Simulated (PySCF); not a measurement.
# H2O: NMR shifts in solvents

Aim: compute the NMR shifts of H2O (`O`), and see what a dielectric continuum does where one was used.

The runs use PySCF 2.14.0, with density-fitted response routines of our own; the level of theory stands in each step. All values are computed, except where a source is named. Atoms count from 0, in the outputs and in this text.

## (1) The starting structure

3 atoms, charge 0, multiplicity 1; geometry from: MMFF94s.

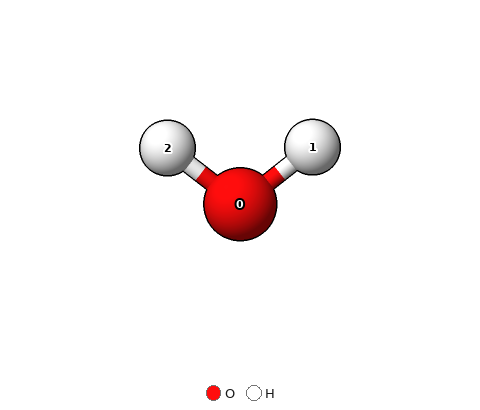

As it starts; oxygen red, hydrogen white, atoms numbered.

## (2) Geometry optimisation at PBE0-D3(BJ)/def2-SVP

Job settings and geometry (Å):

```
{"job": {"xc": "PBE0", "basis": "def2-SVP", "d3": "d3bj", "grid": 1, "kind": "geom"}, "charge": 0, "multiplicity": 1}
O      0.007295     0.397748     0.000000
H     -0.766988    -0.184874     0.000000
H      0.759693    -0.212874     0.000000
```

The program printed:

```text
step   0  E = -76.27648736  max force = 0.006448
step   1  E = -76.27660314  max force = 0.000326
step   2  E = -76.27660323  max force = 0.000031
optimisation converged
```

It took 0.6 s on 1 thread, shared host.

Step by step:

| step | energy from step 0 (eV) | largest force component (eV/Å) |
| --- | --- | --- |
| 0 | 0.0000 | 0.3316 |
| 1 | -0.0032 | 0.0168 |
| 2 | -0.0032 | 0.0016 |

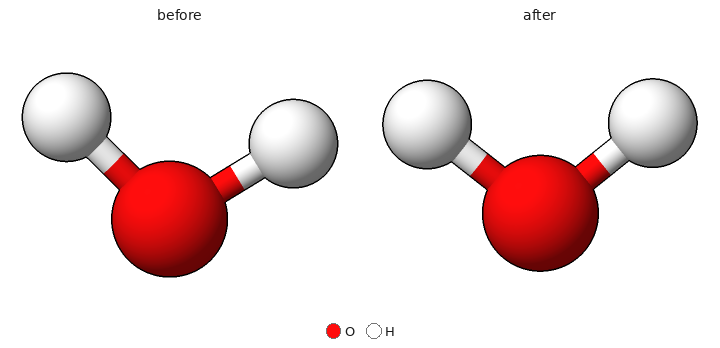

The geometry before (left) and after (right).

Close pairs (by a distance rule), those that changed most:

```
 bond  before (Å)  after (Å)  change (Å)
O0–H2       0.969      0.963      -0.006
O0–H1       0.969      0.963      -0.006
```

The end geometry stands in the next job.

| at the end point | value |
| --- | --- |
| point group (found at 0.08 Å tolerance) | C2v |
| rotational constants (GHz, main isotopes) | 789.5, 440.6, 282.8 |
| dipole moment (D) | 2.03 |

## (3) Nuclear shieldings: PBE0/pcSseg-1 in chloroform

Job settings and geometry (Å):

```
{"job": {"kind": "nmr", "xc": "PBE0", "basis": "pcSseg-1", "solvent": "chloroform", "pop": false}, "charge": 0, "multiplicity": 1}
O     -0.041170     0.396536     0.000000
H     -0.729748    -0.276184     0.000000
H      0.770917    -0.120353    -0.000000
```

Method: GIAO PBE0/pcSseg-1 NMR shielding, non-relativistic, IEF-PCM chloroform.

The program printed:

```text
coarse grid: 2328 points
cycle   1  E = -76.2559706464  dE = -1.807e-02  |g| = 6.310e-01  |ddm| = 1.203e+00
cycle   2  E = -76.2115547712  dE =  4.442e-02  |g| = 8.174e-01  |ddm| = 6.941e-01
cycle   3  E = -76.3245195053  dE = -1.130e-01  |g| = 2.078e-02  |ddm| = 3.995e-01
cycle   4  E = -76.3245882821  dE = -6.878e-05  |g| = 2.202e-03  |ddm| = 8.786e-03
cycle   5  E = -76.3245889954  dE = -7.134e-07  |g| = 2.516e-04  |ddm| = 1.076e-03
final grid: 21952 points
cycle   6  E = -76.3394239117  dE = -7.140e-06  |g| = 2.852e-03  |ddm| = 5.850e-03
cycle   7  E = -76.3394231014  dE =  8.103e-07  |g| = 3.594e-03  |ddm| = 2.907e-03
cycle   8  E = -76.3394251578  dE = -2.056e-06  |g| = 8.057e-05  |ddm| = 1.645e-03
cycle   9  E = -76.3394251591  dE = -1.297e-09  |g| = 8.319e-06  |ddm| = 5.559e-05
cycle  10  E = -76.3394251591  dE = -1.329e-11  |g| = 1.404e-06  |ddm| = 6.054e-06
converged SCF energy = -76.3394251591

GIAO shielding tensors (ppm)
atom      isotropic    diamagn.    paramagn.     s11        s22        s33       span
  0 O      340.972     385.403     -44.431    317.577    340.832    364.508     46.931
  1 H       30.298      30.449      -0.151     22.887     24.209     43.799     20.912
  2 H       30.298      30.449      -0.152     22.886     24.208     43.799     20.913
```

Run time: 0.3 s. Hardware: 1 thread, shared host.

The references, computed at this level on geometries of the same kind, shield at (ppm): 1H TMS 31.25, 17O H2O 341.0. Their shielding less the atom's gives the shift. The references are single molecules in the same continuum, so shifts against H2O, NH3, PH3, H3PO4 or CFCl3 are not on the usual liquid scales and can be off by tens of ppm. This molecule is itself the reference for 17O, where its shift is zero by definition. Atoms listed in one row are averaged.

| atoms | environment | σ (ppm) | δ (ppm) |
| --- | --- | --- | --- |
| H1, H2 | hydrogen on an oxygen | 30.30 | 0.95 |
| O0 | oxygen bonded to 2 H | 341.0 | 0.0 |

## (4) NMR shieldings: PBE0/pcSseg-1 in dimethylsulfoxide

Job settings and geometry (Å):

```
{"job": {"kind": "nmr", "xc": "PBE0", "basis": "pcSseg-1", "solvent": "dimethylsulfoxide", "pop": false}, "charge": 0, "multiplicity": 1}
O     -0.041170     0.396536     0.000000
H     -0.729748    -0.276184     0.000000
H      0.770917    -0.120353    -0.000000
```

With the program's defaults for keys left out, this is: GIAO PBE0/pcSseg-1 NMR shielding, non-relativistic, IEF-PCM dimethylsulfoxide.

The program printed:

```text
coarse grid: 2328 points
cycle   1  E = -76.2604128596  dE = -2.248e-02  |g| = 6.257e-01  |ddm| = 1.203e+00
cycle   2  E = -76.2180904774  dE =  4.232e-02  |g| = 8.058e-01  |ddm| = 6.788e-01
cycle   3  E = -76.3273530879  dE = -1.093e-01  |g| = 1.987e-02  |ddm| = 3.891e-01
cycle   4  E = -76.3274152371  dE = -6.215e-05  |g| = 1.967e-03  |ddm| = 8.241e-03
cycle   5  E = -76.3274158404  dE = -6.034e-07  |g| = 2.170e-04  |ddm| = 1.102e-03
final grid: 21952 points
cycle   6  E = -76.3422309137  dE = -7.125e-06  |g| = 2.817e-03  |ddm| = 5.813e-03
cycle   7  E = -76.3422301518  dE =  7.620e-07  |g| = 3.537e-03  |ddm| = 2.853e-03
cycle   8  E = -76.3422321366  dE = -1.985e-06  |g| = 7.664e-05  |ddm| = 1.606e-03
cycle   9  E = -76.3422321379  dE = -1.264e-09  |g| = 9.751e-06  |ddm| = 5.883e-05
cycle  10  E = -76.3422321379  dE = -1.856e-11  |g| = 1.472e-06  |ddm| = 7.425e-06
converged SCF energy = -76.3422321379

GIAO shielding tensors (ppm)
atom      isotropic    diamagn.    paramagn.     s11        s22        s33       span
  0 O      343.083     385.927     -42.844    318.704    342.771    367.774     49.070
  1 H       30.041      30.330      -0.289     22.583     23.771     43.768     21.185
  2 H       30.042      30.331      -0.289     22.584     23.772     43.769     21.185
```

It took 0.3 s on 1 thread, shared host.

This run: δ O0 0.0, H1 1.20 ppm (means over like atoms).

## (5) Nuclear shieldings: PBE0/pcSseg-1 in water

Job settings and geometry (Å):

```
{"job": {"kind": "nmr", "xc": "PBE0", "basis": "pcSseg-1", "solvent": "water", "pop": false}, "charge": 0, "multiplicity": 1}
O     -0.041170     0.396536     0.000000
H     -0.729748    -0.276184     0.000000
H      0.770917    -0.120353    -0.000000
```

Method: GIAO PBE0/pcSseg-1 NMR shielding, non-relativistic, IEF-PCM water.

The program printed:

```text
coarse grid: 2328 points
cycle   1  E = -76.2606309467  dE = -2.269e-02  |g| = 6.255e-01  |ddm| = 1.203e+00
cycle   2  E = -76.2184043991  dE =  4.223e-02  |g| = 8.052e-01  |ddm| = 6.781e-01
cycle   3  E = -76.3274958866  dE = -1.091e-01  |g| = 1.983e-02  |ddm| = 3.886e-01
cycle   4  E = -76.3275577356  dE = -6.185e-05  |g| = 1.956e-03  |ddm| = 8.217e-03
cycle   5  E = -76.3275583347  dE = -5.991e-07  |g| = 2.152e-04  |ddm| = 1.107e-03
final grid: 21952 points
cycle   6  E = -76.3423724065  dE = -7.124e-06  |g| = 2.815e-03  |ddm| = 5.811e-03
cycle   7  E = -76.3423716470  dE =  7.595e-07  |g| = 3.533e-03  |ddm| = 2.850e-03
cycle   8  E = -76.3423736281  dE = -1.981e-06  |g| = 7.649e-05  |ddm| = 1.604e-03
cycle   9  E = -76.3423736294  dE = -1.264e-09  |g| = 9.823e-06  |ddm| = 5.904e-05
cycle  10  E = -76.3423736294  dE = -1.899e-11  |g| = 1.475e-06  |ddm| = 7.502e-06
converged SCF energy = -76.3423736294

GIAO shielding tensors (ppm)
atom      isotropic    diamagn.    paramagn.     s11        s22        s33       span
  0 O      343.185     385.954     -42.769    318.759    342.866    367.929     49.171
  1 H       30.028      30.324      -0.296     22.568     23.750     43.767     21.199
  2 H       30.029      30.325      -0.296     22.569     23.750     43.768     21.199
```

Run time: 0.3 s. Hardware: 1 thread, shared host.

In short: δ O0 0.0, H1 1.21 ppm (means over like atoms).

## (6) Shielding tensors: PBE0/pcSseg-1 in acetonitrile

Job settings and geometry (Å):

```
{"job": {"kind": "nmr", "xc": "PBE0", "basis": "pcSseg-1", "solvent": "acetonitrile", "pop": false}, "charge": 0, "multiplicity": 1}
O     -0.041170     0.396536     0.000000
H     -0.729748    -0.276184     0.000000
H      0.770917    -0.120353    -0.000000
```

With the program's defaults for keys left out, this is: GIAO PBE0/pcSseg-1 NMR shielding, non-relativistic, IEF-PCM acetonitrile.

The program printed:

```text
coarse grid: 2328 points
cycle   1  E = -76.2602448723  dE = -2.231e-02  |g| = 6.259e-01  |ddm| = 1.203e+00
cycle   2  E = -76.2178482618  dE =  4.240e-02  |g| = 8.062e-01  |ddm| = 6.793e-01
cycle   3  E = -76.3272433339  dE = -1.094e-01  |g| = 1.991e-02  |ddm| = 3.894e-01
cycle   4  E = -76.3273057159  dE = -6.238e-05  |g| = 1.976e-03  |ddm| = 8.260e-03
cycle   5  E = -76.3273063227  dE = -6.068e-07  |g| = 2.184e-04  |ddm| = 1.100e-03
final grid: 21952 points
cycle   6  E = -76.3421221656  dE = -7.126e-06  |g| = 2.818e-03  |ddm| = 5.815e-03
cycle   7  E = -76.3421214018  dE =  7.639e-07  |g| = 3.539e-03  |ddm| = 2.855e-03
cycle   8  E = -76.3421233895  dE = -1.988e-06  |g| = 7.676e-05  |ddm| = 1.608e-03
cycle   9  E = -76.3421233907  dE = -1.264e-09  |g| = 9.695e-06  |ddm| = 5.868e-05
cycle  10  E = -76.3421233908  dE = -1.839e-11  |g| = 1.469e-06  |ddm| = 7.366e-06
converged SCF energy = -76.3421233908

GIAO shielding tensors (ppm)
atom      isotropic    diamagn.    paramagn.     s11        s22        s33       span
  0 O      343.005     385.907     -42.903    318.662    342.698    367.654     48.992
  1 H       30.051      30.335      -0.284     22.595     23.788     43.770     21.175
  2 H       30.052      30.336      -0.284     22.596     23.789     43.771     21.175
```

It took 0.4 s on 1 thread, shared host.

In short: δ O0 0.0, H1 1.19 ppm (means over like atoms).

## (7) Shielding tensors: PBE0/pcSseg-1 in benzene

Job settings and geometry (Å):

```
{"job": {"kind": "nmr", "xc": "PBE0", "basis": "pcSseg-1", "solvent": "benzene", "pop": false}, "charge": 0, "multiplicity": 1}
O     -0.041170     0.396536     0.000000
H     -0.729748    -0.276184     0.000000
H      0.770917    -0.120353    -0.000000
```

With the program's defaults for keys left out, this is: GIAO PBE0/pcSseg-1 NMR shielding, non-relativistic, IEF-PCM benzene.

The program printed:

```text
coarse grid: 2328 points
cycle   1  E = -76.2515097120  dE = -1.364e-02  |g| = 6.365e-01  |ddm| = 1.203e+00
cycle   2  E = -76.2046733891  dE =  4.684e-02  |g| = 8.302e-01  |ddm| = 7.119e-01
cycle   3  E = -76.3218114808  dE = -1.171e-01  |g| = 2.175e-02  |ddm| = 4.115e-01
cycle   4  E = -76.3218877669  dE = -7.629e-05  |g| = 2.440e-03  |ddm| = 9.412e-03
cycle   5  E = -76.3218886259  dE = -8.590e-07  |g| = 2.819e-04  |ddm| = 1.125e-03
final grid: 21952 points
cycle   6  E = -76.3367424397  dE = -7.140e-06  |g| = 2.882e-03  |ddm| = 5.881e-03
cycle   7  E = -76.3367415833  dE =  8.564e-07  |g| = 3.645e-03  |ddm| = 2.955e-03
cycle   8  E = -76.3367437047  dE = -2.121e-06  |g| = 8.604e-05  |ddm| = 1.684e-03
cycle   9  E = -76.3367437061  dE = -1.405e-09  |g| = 7.025e-06  |ddm| = 5.435e-05
cycle  10  E = -76.3367437061  dE = -9.706e-12  |g| = 1.319e-06  |ddm| = 5.077e-06
converged SCF energy = -76.3367437061

GIAO shielding tensors (ppm)
atom      isotropic    diamagn.    paramagn.     s11        s22        s33       span
  0 O      338.778     384.895     -46.117    316.424    338.859    361.051     44.626
  1 H       30.545      30.561      -0.016     23.178     24.635     43.821     20.643
  2 H       30.544      30.562      -0.017     23.177     24.634     43.821     20.644
```

Wall time 0.3 s (1 thread, shared host).

Key values: δ O0 0.0, H1 0.71 ppm (means over like atoms).

## (8) Shielding tensors: PBE0/pcSseg-1 in methanol

Job settings and geometry (Å):

```
{"job": {"kind": "nmr", "xc": "PBE0", "basis": "pcSseg-1", "solvent": "methanol", "pop": false}, "charge": 0, "multiplicity": 1}
O     -0.041170     0.396536     0.000000
H     -0.729748    -0.276184     0.000000
H      0.770917    -0.120353    -0.000000
```

Level: GIAO PBE0/pcSseg-1 NMR shielding, non-relativistic, IEF-PCM methanol.

The program printed:

```text
coarse grid: 2328 points
cycle   1  E = -76.2601785609  dE = -2.224e-02  |g| = 6.260e-01  |ddm| = 1.203e+00
cycle   2  E = -76.2177525506  dE =  4.243e-02  |g| = 8.064e-01  |ddm| = 6.795e-01
cycle   3  E = -76.3272000670  dE = -1.094e-01  |g| = 1.992e-02  |ddm| = 3.896e-01
cycle   4  E = -76.3272625414  dE = -6.247e-05  |g| = 1.980e-03  |ddm| = 8.267e-03
cycle   5  E = -76.3272631495  dE = -6.081e-07  |g| = 2.189e-04  |ddm| = 1.098e-03
final grid: 21952 points
cycle   6  E = -76.3420792958  dE = -7.127e-06  |g| = 2.819e-03  |ddm| = 5.815e-03
cycle   7  E = -76.3420785312  dE =  7.646e-07  |g| = 3.540e-03  |ddm| = 2.856e-03
cycle   8  E = -76.3420805201  dE = -1.989e-06  |g| = 7.681e-05  |ddm| = 1.608e-03
cycle   9  E = -76.3420805213  dE = -1.264e-09  |g| = 9.673e-06  |ddm| = 5.862e-05
cycle  10  E = -76.3420805213  dE = -1.822e-11  |g| = 1.468e-06  |ddm| = 7.343e-06
converged SCF energy = -76.3420805213

GIAO shielding tensors (ppm)
atom      isotropic    diamagn.    paramagn.     s11        s22        s33       span
  0 O      342.974     385.899     -42.926    318.645    342.670    367.606     48.961
  1 H       30.055      30.336      -0.282     22.600     23.795     43.770     21.171
  2 H       30.056      30.338      -0.282     22.600     23.795     43.771     21.171
```

It took 0.3 s on 1 thread, shared host.

This run: δ O0 0.0, H1 1.18 ppm (means over like atoms).

(Continued in part 2 of 2.)
